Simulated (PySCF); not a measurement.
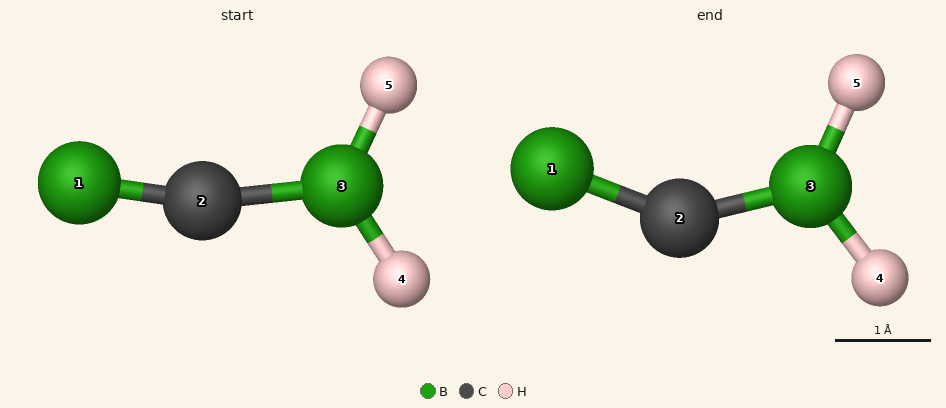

The structure of CH$_{2}$B$_{2}$ before (left) and after (right) a relaxation, at one scale.

The picture is a ball-and-stick view, seen face on.

Computed with PySCF, RKS PBE0-D4/def2-TZVP, density fitting. 

Summarise the run.

Answer. The largest move after the best rigid fit is that of C2, 0.19 Å. Largest moves by element: C 0.19 Å, B 0.15 Å, H 0.06 Å. Near-neighbour distances that change, for instance: B1–C2 1.312 → 1.447 Å, C2–B3 1.484 → 1.425 Å, B3–H4 1.173 → 1.211 Å, B3–H5 1.171 → 1.196 Å. Bond angles that change, for instance: B1–C2–B3 165.6° → 145.4°, C2–B3–H5 121.2° → 127.5°, C2–B3–H4 117.1° → 113.9°. Over 7 geometry steps the energy falls by 0.496 eV.

Timing: the PBE0-D4/def2-TZVP relaxation behind this (5 atoms in its input) took 29 s of wall time on 2 threads of Intel Xeon 6975P-C. The host was shared with other jobs, which can slow a run.
